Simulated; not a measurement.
**B2H4O2 (SMILES BOBO): density, localisation and related maps**

```xyz
8

B    -0.0477   -1.2238   -1.7577
B    -1.7012   -1.9013    0.2746
O    -0.9155   -1.5320   -0.7778
O    -3.0305   -1.5999    0.3181
H     0.5500   -0.1657   -1.7015
H     0.0995   -2.0049   -2.6788
H    -1.2212   -2.5119    1.2009
H    -3.3375   -1.1062   -0.4680
```

Geometry: BLYP-D3(BJ)/def2-SVP.

Level of theory: isolated molecule in a Gaussian basis; Kohn-Sham density functional theory, functional PBE0.

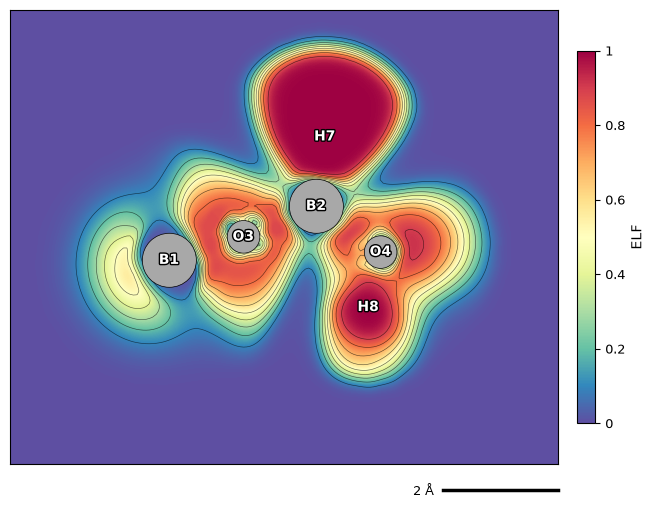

Figure 1. ELF on the plane of atoms O4, B2 and H7. Grey discs cover the atomic cores.

What does the map show?

Answer.
- The section cuts through B, O and H sites.
- B–O (1.34 Å): the ELF peaks at about 0.85 between the atoms; a short, strongly polar bond.
- O–H (0.98 Å): the ELF climbs to about 1 towards the hydrogen, as it does in any bond to H; an ordinary covalent bond to hydrogen.
- B–H (1.21 Å): the ELF climbs to about 1 towards the hydrogen (a covalent bond by its length).
- The ELF also peaks beside O4, away from the bonds: lone-pair regions.

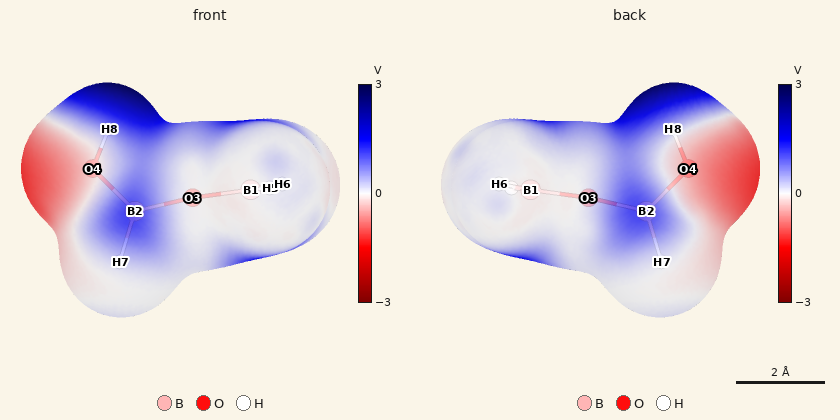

Figure 2. The electrostatic potential painted on the density surface at 0.002 e/bohr³, seen from the front and from behind; the colour scale runs from red (negative) to blue (positive).

Which sites attract a positive test charge, and which a negative one?

Answer. A positive charge is drawn to the negative regions and a negative charge to the positive ones. The most negative region (about −1.2 V) lies over O4, the most positive (about +2.8 V) over H8. O4 is a likely acceptor of a hydrogen bond.

How polar is the molecule by this calculation?

Answer. Its dipole moment is 1.16 D.

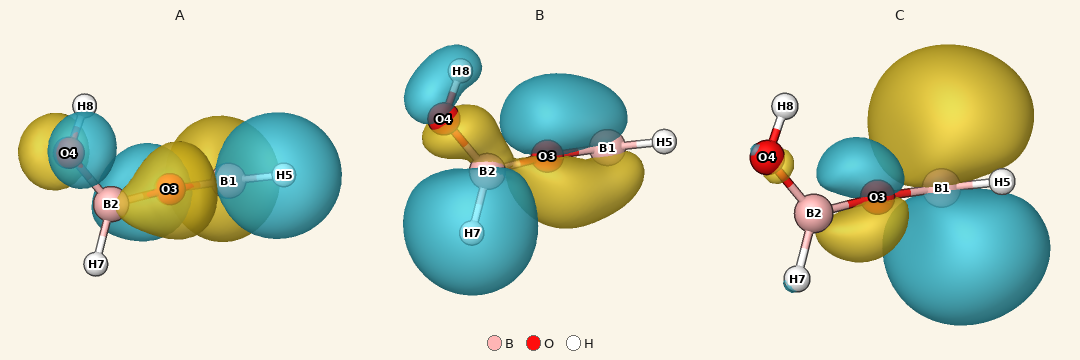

Figure 3. Three frontier orbitals at ±0.08 Å⁻³ᐟ² (yellow and cyan are the two phases), in no order.

Which picture is the HOMO−1, the HOMO and the LUMO?

Answer. B is the HOMO−1 (−9.92 eV). Its weight (Hirshfeld) is mainly on O3 (about 30 %), H7 (about 30 %), B2 (about 25 %), B1 (about 10 %) and O4 (about 5 %). A is the HOMO (−8.52 eV). Its weight (Hirshfeld) is mainly on O3 (about 25 %), B1 (about 25 %), H6 (about 20 %), H5 (about 20 %) and O4 (about 10 %). C is the LUMO (−0.89 eV). Its weight (Hirshfeld) is mainly on B1 (about 65 %), O3 (about 10 %), H6 (about 10 %) and H5 (about 10 %).

What is the HOMO–LUMO gap?

Answer. 7.63 eV between the orbital energies.

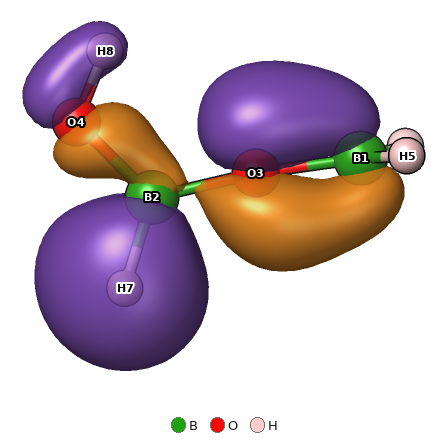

Figure 4. The HOMO−1 at ±0.1 Å⁻³ᐟ² (orange and purple are the two phases), seen across its widest extent.

Describe this orbital and give its energy.

Answer. Its weight (Hirshfeld) is mainly on O3 (about 30 %), H7 (about 30 %), B2 (about 25 %), B1 (about 10 %) and O4 (about 5 %). Its energy is −9.92 eV.

Timing: the run behind this (8 atoms in its input) took 9.3 s on one thread of AMD EPYC (Zen 3). Command: `dft run input.yaml --threads 1 --pin off --max-ram 2610MiB --events-out events.jsonl --progress --plain --runs-dir runs`. The host was shared with other jobs. The program was a development build.
